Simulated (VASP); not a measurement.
**ZnO (P6_3mc): a series in uniaxial stress along [0001]**

Wanted: the response of ZnO to uniaxial stress along [0001], as a table, with a fit that predicts a row left out.

Calculated with VASP 6.6.1; LDA; plane waves and PAW (Zn, O), in the first sound run; inputs show where later runs differ.

## (1) Starting point

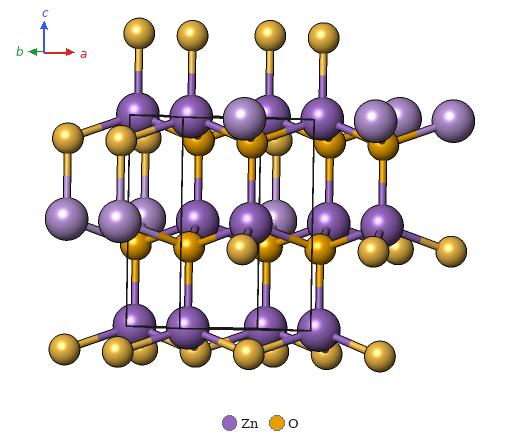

The cell as given, slightly off an axis (zinc purple, oxygen orange). 2×2×1 cells are drawn. Some periodic images of atoms are drawn too.

As a file:

```cif
data_structure
_symmetry_space_group_name_H-M 'P 1'
_symmetry_Int_Tables_number 1
_cell_length_a 3.2500
_cell_length_b 3.2500
_cell_length_c 5.2070
_cell_angle_alpha 90.000
_cell_angle_beta 90.000
_cell_angle_gamma 120.000
_cell_volume 47.63
loop_
_atom_site_label
_atom_site_type_symbol
_atom_site_fract_x
_atom_site_fract_y
_atom_site_fract_z
_atom_site_occupancy
Zn1 Zn 0.33333 0.66667 0.00000 1
Zn2 Zn 0.66667 0.33333 0.50000 1
O3 O 0.33333 0.66667 0.38200 1
O4 O 0.66667 0.33333 0.88200 1
```

## (2) Relax the crystal, LDA

The series starts from the cell that this level prefers, so that zero strain is near zero stress.

This step took 2 runs in a row; the last is shown.

Level: LDA; plane waves and PAW (Zn, O).

INCAR

```
SYSTEM = ZnO
PREC = Accurate
ENCUT = 600
EDIFF = 1E-07
NELM = 120
ISMEAR = 0
SIGMA = 0.02
LREAL = .FALSE.
ALGO = Normal
GGA = CA
NBANDS = 24
LASPH = .TRUE.
LORBIT = 11
LWAVE = .FALSE.
LCHARG = .FALSE.
KPAR = 16
IBRION = 2
NSW = 40
ISIF = 3
EDIFFG = -0.005
POTIM = 0.4
```

POSCAR

```
ZnO
1.0
    3.1937689507      0.0000000000      0.0000000000
   -1.5968844753      2.7658850448      0.0000000000
    0.0000000000      0.0000000000      5.1629500719
Zn O
2 2
Direct
    0.3333333333      0.6666666667      0.0017855572
    0.6666666667      0.3333333333      0.5017855572
    0.3333333333      0.6666666667      0.3802144428
    0.6666666667      0.3333333333      0.8802144428
```

KPOINTS

```
Automatic mesh
0
Gamma
11 11 6
0 0 0
```

Potentials, in the order of the species: Zn and O (LDA family, release 64).

On the command line:

```console
> mpirun -np 16 vasp_std
```

Log:

```text
[banner, memory and clock lines left out]
running   16 mpi-ranks, on    1 nodes
[...]
|                                                                             |
|           W    W    AA    RRRRR   N    N  II  N    N   GGGG   !!!           |
|           W    W   A  A   R    R  NN   N  II  NN   N  G    G  !!!           |
|           W    W  A    A  R    R  N N  N  II  N N  N  G       !!!           |
|           W WW W  AAAAAA  RRRRR   N  N N  II  N  N N  G  GGG   !            |
|           WW  WW  A    A  R   R   N   NN  II  N   NN  G    G                |
|           W    W  A    A  R    R  N    N  II  N    N   GGGG   !!!           |
|                                                                             |
|     For optimal performance we recommend to set                             |
|       NCORE = 2 up to number-of-cores-per-socket                            |
|     NCORE specifies how many cores store one orbital (NPAR=cpu/NCORE).      |
|     This setting can greatly improve the performance of VASP for DFT.       |
[...]
|     Unfortunately you need to use the default for GW and RPA                |
|     calculations (for HF NCORE is supported but not extensively tested      |
|     yet).                                                                   |
|                                                                             |

 LDA part: xc-table for (Slater(with rela. corr.)+CA(PZ))
 , standard interpolation
 POSCAR, INCAR and KPOINTS ok, starting setup
[...]
entering main loop
       N       E                     dE             d eps       ncg     rms          rms(c)
DAV:   1     0.300389963915E+03    0.30039E+03   -0.20316E+04  3112   0.244E+03
DAV:   2     0.551037235855E+01   -0.29488E+03   -0.27867E+03  3296   0.458E+02
DAV:   3    -0.237501579151E+02   -0.29261E+02   -0.29021E+02  3568   0.148E+02
DAV:   4    -0.242331356604E+02   -0.48298E+00   -0.48271E+00  3496   0.198E+01
[...]
DAV:  14    -0.211634116033E+02    0.22513E-05   -0.38094E-06  4192   0.214E-02    0.316E-03
DAV:  15    -0.211634115627E+02    0.40561E-07   -0.11238E-06  3216   0.879E-03    0.885E-04
DAV:  16    -0.211634115590E+02    0.36871E-08   -0.87132E-09  1680   0.105E-03
   1 F= -.21163412E+02 E0= -.21163412E+02  d E =-.211634E+02
[...]
reached required accuracy - stopping structural energy minimisation
```

Elapsed: 14 s, on 16 MPI ranks of AMD EPYC 7R43, shared host; peak memory 2.8 GiB; 3.2 min of CPU time.

The logs omit lines about the potential files and the build; timing stands in the text.

OUTCAR, selected parts (step 2):

```text
  Total        0.0133979      0.0133979      0.0193902      0.0000000     -0.0000000      0.0000000
  in kB        0.4706663      0.4706663      0.6811735      0.0000000     -0.0000000      0.0000000
  external PRESSURE =       0.5408353 kB  Pullay stress =       0.0000000 kB

 POSITION                                       TOTAL-FORCE (eV/Angst)
 -----------------------------------------------------------------------------------
     -0.00000      1.84392      0.00922        -0.000000      0.000000      0.000088
      1.59688      0.92196      2.59069         0.000000      0.000000      0.000088
     -0.00000      1.84392      1.96303         0.000000      0.000000     -0.000088
      1.59688      0.92196      4.54450        -0.000000      0.000000     -0.000088
 -----------------------------------------------------------------------------------
    total drift:                               -0.000000     -0.000000     -0.001111

  FREE ENERGIE OF THE ION-ELECTRON SYSTEM (eV)
  ---------------------------------------------------
  free  energy   TOTEN  =       -21.1634115590 eV

  energy  without entropy=      -21.1634115590  energy(sigma->0) =      -21.16341156

 reached required accuracy - stopping structural energy minimisation

[... 3 further parts left out ...]
[key lines of the parts left out:]
E-fermi :   1.4355
```

Read from the output:

```
energy(sigma→0) of the program : -21.1634 eV
stress, compression positive   : xx, yy, zz 0.05, 0.05, 0.07 GPa
volume                         : 45.607 Å³
ionic steps                    : 1
```

## (3) Strain across the axis, LDA

One member in full: the axis is strained by -1 %, and the two directions across it are strained alike until their mean stress is under 0.012 GPa or five steps are spent.

This step took 3 runs, each at a new trial strain with the atoms of the one before; the last is shown.

Level: LDA; plane waves and PAW (Zn, O).

Changes to INCAR since step 2:

```diff
@@ -15,7 +15,7 @@
 LCHARG = .FALSE.
-KPAR = 16
-IBRION = 2
-NSW = 40
-ISIF = 3
-EDIFFG = -0.005
-POTIM = 0.4
+KPAR = 4
+IBRION = 1
+NSW = 25
+ISIF = 2
+EDIFFG = -0.004
+POTIM = 0.3
```

POSCAR

```
ZnO
1.0
    3.2052288580      0.0000000000      0.0000000000
   -1.6026144290      2.7758096160      0.0000000000
    0.0000000000      0.0000000000      5.1113205710
Zn O
2 2
Direct
    0.3333333333      0.6666666667      0.9997943897
    0.6666666667      0.3333333333      0.4997943897
    0.3333333333      0.6666666667      0.3822056103
    0.6666666667      0.3333333333      0.8822056103
```

KPOINTS is that of step 2.

On the command line:

```console
> mpirun -np 4 vasp_std
```

Log:

```text
[banner, memory and clock lines left out]
running    4 mpi-ranks, on    1 nodes
[...]
LDA part: xc-table for (Slater(with rela. corr.)+CA(PZ))
 , standard interpolation
 POSCAR, INCAR and KPOINTS ok, starting setup
[...]
entering main loop
       N       E                     dE             d eps       ncg     rms          rms(c)
DAV:   1     0.300025130710E+03    0.30003E+03   -0.20247E+04  3112   0.244E+03
DAV:   2     0.568200550908E+01   -0.29434E+03   -0.28026E+03  3280   0.457E+02
DAV:   3    -0.237433746541E+02   -0.29425E+02   -0.29192E+02  3528   0.149E+02
DAV:   4    -0.242314603712E+02   -0.48809E+00   -0.48771E+00  3560   0.198E+01
[...]
DAV:  13    -0.211608313818E+02   -0.13389E-05   -0.37655E-06  4832   0.585E-02    0.118E-02
DAV:  14    -0.211608292720E+02    0.21098E-05   -0.37655E-06  4592   0.249E-02    0.279E-03
DAV:  15    -0.211608292592E+02    0.12840E-07   -0.75168E-07  3256   0.676E-03
   1 F= -.21160829E+02 E0= -.21160829E+02  d E =-.211608E+02
 BRION: g(F)=  0.134E-04 g(S)=  0.000E+00
[...]
N       E                     dE             d eps       ncg     rms          rms(c)
DAV:   1    -0.211608356037E+02   -0.63316E-05   -0.20493E-03  3088   0.334E-01    0.970E-03
DAV:   2    -0.211608399354E+02   -0.43317E-05   -0.45952E-05  3520   0.583E-02    0.616E-03
DAV:   3    -0.211608398278E+02    0.10753E-06   -0.18036E-07  2632   0.485E-03    0.379E-03
DAV:   4    -0.211608397810E+02    0.46873E-07   -0.15306E-07  2288   0.480E-03
   2 F= -.21160840E+02 E0= -.21160840E+02  d E =-.105218E-04
 BRION: g(F)=  0.470E-05 g(S)=  0.000E+00 retain N=  1 mean eig= 2.45
 eig:   2.451
[...]
N       E                     dE             d eps       ncg     rms          rms(c)
DAV:   1    -0.211608362397E+02    0.35882E-05   -0.43173E-03  3088   0.485E-01    0.143E-02
DAV:   2    -0.211608453548E+02   -0.91151E-05   -0.96718E-05  3544   0.845E-02    0.903E-03
DAV:   3    -0.211608451413E+02    0.21352E-06   -0.39499E-07  3272   0.684E-03    0.555E-03
DAV:   4    -0.211608450458E+02    0.95462E-07   -0.26955E-07  2936   0.676E-03
   3 F= -.21160845E+02 E0= -.21160845E+02  d E =-.526484E-05
 BRION: g(F)=  0.855E-08 g(S)=  0.000E+00 retain N=  1 mean eig= 2.35
 eig:   2.351
 reached required accuracy - stopping structural energy minimisation
```

It took 48 s on 4 MPI ranks; peak memory 0.68 GiB; 3 min of CPU time.

From OUTCAR (step 3):

```text
  Total        0.0029044      0.0029044      0.4333564      0.0000000      0.0000000     -0.0000000
  in kB        0.1023245      0.1023245     15.2677116      0.0000000      0.0000000     -0.0000000
  external PRESSURE =       5.1574536 kB  Pullay stress =       0.0000000 kB

 POSITION                                       TOTAL-FORCE (eV/Angst)
 -----------------------------------------------------------------------------------
     -0.00000      1.85054      5.11103        -0.000000      0.000000     -0.000272
      1.60261      0.92527      2.55537        -0.000000     -0.000000     -0.000272
     -0.00000      1.85054      1.95281        -0.000000     -0.000000      0.000272
      1.60261      0.92527      4.50847         0.000000      0.000000      0.000272
 -----------------------------------------------------------------------------------
    total drift:                               -0.000000     -0.000000     -0.000053

  FREE ENERGIE OF THE ION-ELECTRON SYSTEM (eV)
  ---------------------------------------------------
  free  energy   TOTEN  =       -21.1608450458 eV

  energy  without entropy=      -21.1608450458  energy(sigma->0) =      -21.16084505

[... 2 parts as in an earlier step ...]

[... 2 further parts left out ...]
[key lines of the parts left out:]
E-fermi :   1.4607
```

Read from the output:

| Quantity | Value |
| --- | --- |
| energy(sigma→0) of the program | -21.1608 eV |
| stress, compression positive | xx, yy, zz 0.01, 0.01, 1.53 GPa |
| ionic steps | 3 |

## (4) Band edges, HSE06

Short lines in KPOINTS_OPT sample the zone centre along and across the axis, for masses, and the other valleys.

Level: HSE06; plane waves and PAW (Zn, O).

INCAR

```
SYSTEM = ZnO
PREC = Accurate
ENCUT = 600
EDIFF = 1E-06
NELM = 100
ISMEAR = 0
SIGMA = 0.02
LREAL = .FALSE.
ALGO = Normal
LHFCALC = .TRUE.
AEXX = 0.25
GGA = PE
HFSCREEN = 0.2
LASPH = .TRUE.
NBANDS = 23
PRECFOCK = Fast
LWAVE = .FALSE.
LCHARG = .FALSE.
KPAR = 4
```

POSCAR

```
ZnO
1.0
    3.2052288580      0.0000000000      0.0000000000
   -1.6026144290      2.7758096160      0.0000000000
    0.0000000000      0.0000000000      5.1113205710
Zn O
2 2
Direct
    0.3333333333      0.6666666667      0.9999437875
    0.6666666667      0.3333333333      0.4999437875
    0.3333333333      0.6666666667      0.3820562125
    0.6666666667      0.3333333333      0.8820562125
```

KPOINTS

```
Automatic mesh
0
Gamma
6 6 3
0 0 0
```

KPOINTS_OPT

```
Line mode
6
Line-mode
Reciprocal
  0.00000000   0.00000000   0.00000000
  0.00000000   0.00000000   0.04067460

  0.00000000   0.00000000   0.00000000
 -0.02550640   0.01275320   0.00000000

  0.50000000   0.00000000   0.00000000
  0.50000000   0.00000000   0.50000000

  0.33333333   0.33333333   0.00000000
  0.33333333   0.33333333   0.50000000
```

On the command line:

```console
> mpirun -np 4 vasp_std
```

Log:

```text
[banner, memory and clock lines left out]
running    4 mpi-ranks, on    1 nodes
[...]
|                                                                             |
|               ----> ADVICE to this user running VASP <----                  |
|                                                                             |
|     You enforced a specific xc type in the INCAR file but a different       |
|     [... a line on the potential file left out ...]
|     I HOPE YOU KNOW WHAT YOU ARE DOING!                                     |
|                                                                             |

 LDA part: xc-table for (Slater+PW92), standard interpolation
 found WAVECAR, reading the header
 POSCAR, INCAR and KPOINTS ok, starting setup
[...]
reading WAVECAR
 the WAVECAR file was read successfully
 initial charge from wavefunction
 entering main loop
       N       E                     dE             d eps       ncg     rms          rms(c)
DAV:   1    -0.228367920162E+02   -0.22837E+02   -0.28581E+00   742   0.501E+01    0.369E+00
DAV:   2    -0.227122785586E+02    0.12451E+00   -0.88181E-01   822   0.173E+01    0.114E+00
DAV:   3    -0.227086350444E+02    0.36435E-02   -0.11297E-01   882   0.546E+00    0.558E-01
DAV:   4    -0.227091685047E+02   -0.53346E-03   -0.76222E-03   770   0.789E-01    0.318E-01
[...]
DAV:   9    -0.227081712247E+02    0.51770E-05   -0.41386E-06   735   0.245E-02    0.205E-02
DAV:  10    -0.227081696250E+02    0.15997E-05   -0.11300E-06   476   0.117E-02    0.120E-02
DAV:  11    -0.227081691981E+02    0.42690E-06   -0.64857E-07   441   0.842E-03
   1 F= -.22708169E+02 E0= -.22708169E+02  d E =-.152100E-35
 Start KPOINTS_OPT (optional k-point list driver)
k-point batch [1-14\24]
       N       E                     dE             ncg
DAV:   1     0.242703927555E+04   -0.12920E+04      644
DAV:   2    -0.229481343260E+04   -0.47219E+04      707
DAV:   3    -0.281707776640E+04   -0.52226E+03      714
DAV:   4    -0.283170578572E+04   -0.14628E+02      819
DAV:   5    -0.283185966638E+04   -0.15388E+00      770
DAV:   6    -0.283186115084E+04   -0.14845E-02      742
DAV:   7    -0.283186117126E+04   -0.20421E-04      742
DAV:   8    -0.283186117163E+04   -0.36228E-06      518
k-point batch [15-24\24]
       N       E                     dE             ncg
DAV:   1     0.452848721722E+04   -0.15331E+05      460
DAV:   2     0.129069688798E+04   -0.32378E+04      474
DAV:   3     0.940769255136E+03   -0.34993E+03      544
DAV:   4     0.928812758045E+03   -0.11956E+02      551
DAV:   5     0.928670331334E+03   -0.14243E+00      558
DAV:   6     0.928668792829E+03   -0.15385E-02      530
DAV:   7     0.928668772607E+03   -0.20222E-04      516
DAV:   8     0.928668772221E+03   -0.38634E-06      335
```

The job ended after 21 min (4 MPI ranks; peak memory 1.2 GiB).

(Part 1 of 2 ends here.)

[Lines on the potential files, build, host, timing and source positions are cut from VASP's logs without a mark.]

[Logs are printed without paths, hosts, clocks, repeated set-up lines and the standing remarks that a program may print on its own settings, such as how far it seeks lower states.]

[Hosts, paths, dates, database ids (printed as entryN), source tags and the programs' standing remarks are cut or masked in the printed files.]

[In band tables of VASP the shares of atoms and orbitals are scaled to a sum of 1 inside the atoms' spheres.]
